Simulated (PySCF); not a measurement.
## Electronic structure of C₄H₁₁BO₂S (SMILES COB(CCS)OC) in real space

The calculation's input:

```
{"job": {"kind": "uv", "xc": "PBE0", "basis": "def2-SVPD", "nstates": 6, "ntriplets": 2}, "charge": 0, "multiplicity": 1}
C     -1.552441    -2.161174     0.117003
O     -1.587022    -0.759483     0.214126
B     -0.480864     0.030975     0.196954
C      1.014758    -0.536163     0.050803
C      2.072607     0.552007     0.067653
S      3.743730    -0.188580    -0.151498
O     -0.642189     1.367082     0.307899
C     -1.916583     1.964263     0.429265
H     -1.011563    -2.598992     0.960064
H     -2.584444    -2.513315     0.126857
H     -1.070673    -2.479624    -0.810881
H      1.225929    -1.247016     0.854378
H      1.104816    -1.100337    -0.881899
H      1.914757     1.258411    -0.745119
H      2.068206     1.084020     1.017289
H      4.415402     0.959773    -0.104056
H     -2.438274     1.937465    -0.530046
H     -2.523174     1.440240     1.170003
H     -1.762783     2.999700     0.734071
```

Run with:

```sh
OMP_NUM_THREADS=1 python probes_run.py task.json out
```

Geometry: GFN2-xTB.

All numbers below come from PySCF, PBE0/def2-SVPD, SCF density, gas phase.

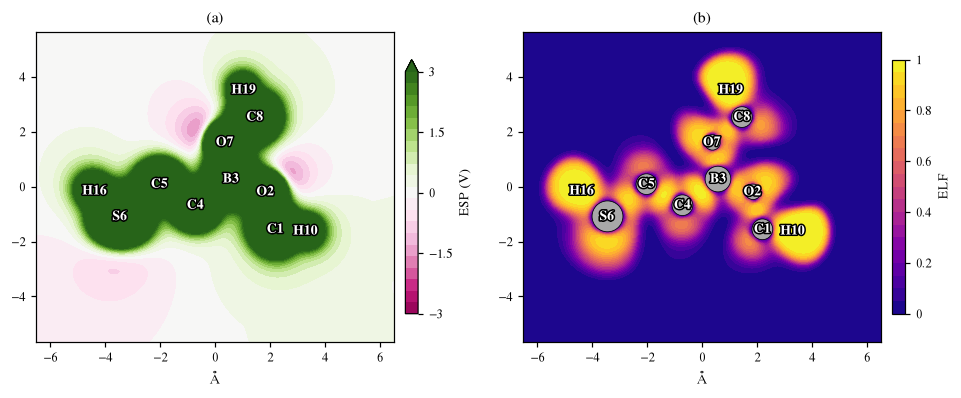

Figure 1. (a) electrostatic potential; (b) ELF on the plane of atoms B3, O7 and C8. Grey discs cover the atomic cores in the ELF map.

> What does the map show?

The section cuts through C, O, B, S and H sites.
B–O (1.35 Å): the ELF peaks at about 0.90 between the atoms, as expected for a short, strongly polar bond.
C–O (1.41 Å): the ELF peaks at about 0.90 between the atoms (a polar covalent bond).
C–C (1.52 Å): the ELF peaks at about 0.95 between the atoms: localised, covalent bonding.
C–B (1.61 Å): the ELF peaks at about 1 between the atoms: a shared electron pair.
C–S (1.84 Å): the ELF peaks at about 0.95 between the atoms, as expected for a covalent bond.
The ELF also peaks beside S6, O2 and O7, away from the bonds: lone-pair regions.
In this plane, outside the dense part of the molecule, the potential is most negative (−1.5 V) near O7.

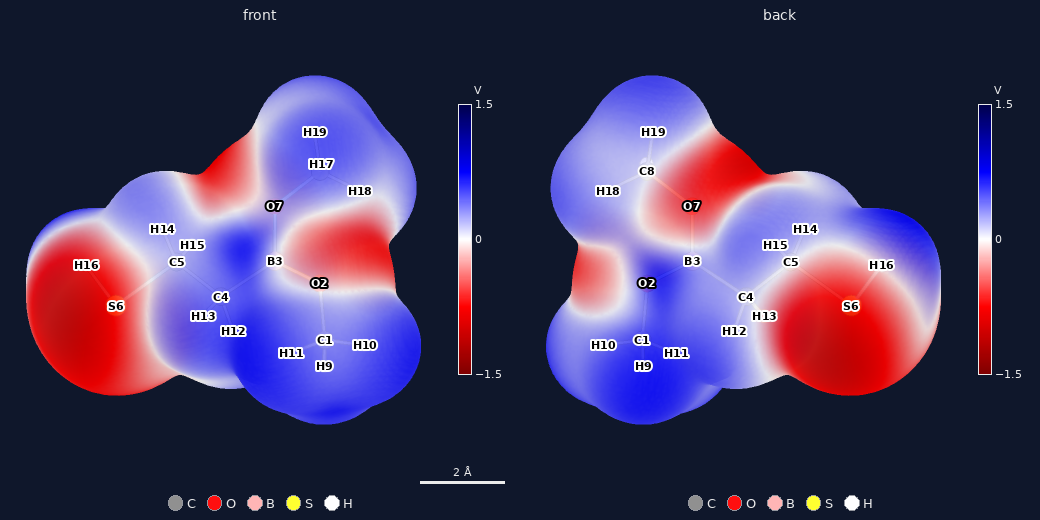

Figure 2. The molecular electrostatic potential painted on the density surface at 0.001 e/bohr³, seen from the front and from behind; the colour scale runs from red (negative) to blue (positive).

> Describe the electrostatic potential map.

The most negative region (about −1.1 V) lies over S6, the most positive (about +0.7 V) over the B and H atoms.

Timing: the TDDFT PBE0/def2-SVPD run behind this (19 atoms in its input) took 2 min on one thread of Arm Neoverse N1, with a peak memory of 1 GiB. The host was shared with other jobs.
